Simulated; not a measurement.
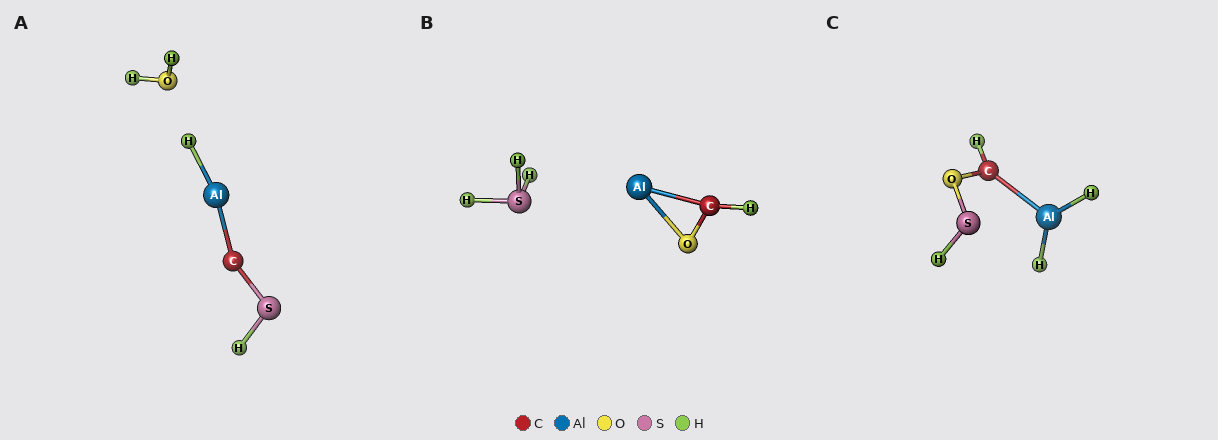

3 stationary structures of one formula. State: charge +1, singlet. Geometries: PBE-D4/def2-SVP. Electronic energies: PBE-D4/def2-SVP, without zero-point energy. No frequency run is at hand to confirm each as a minimum. Each is one conformer, not always the lowest.

Which structure is the most stable?

Answer. B is lowest (C1); C lies 0.241 eV above it (C1), A lies 0.734 eV above it.

Cost: 3 timed runs behind this (inputs of 8 atoms) needed 38 to 64 s of wall time each, on 2 threads of Arm Neoverse V1. The hosts were shared, so the times are rough. The program was a development build.
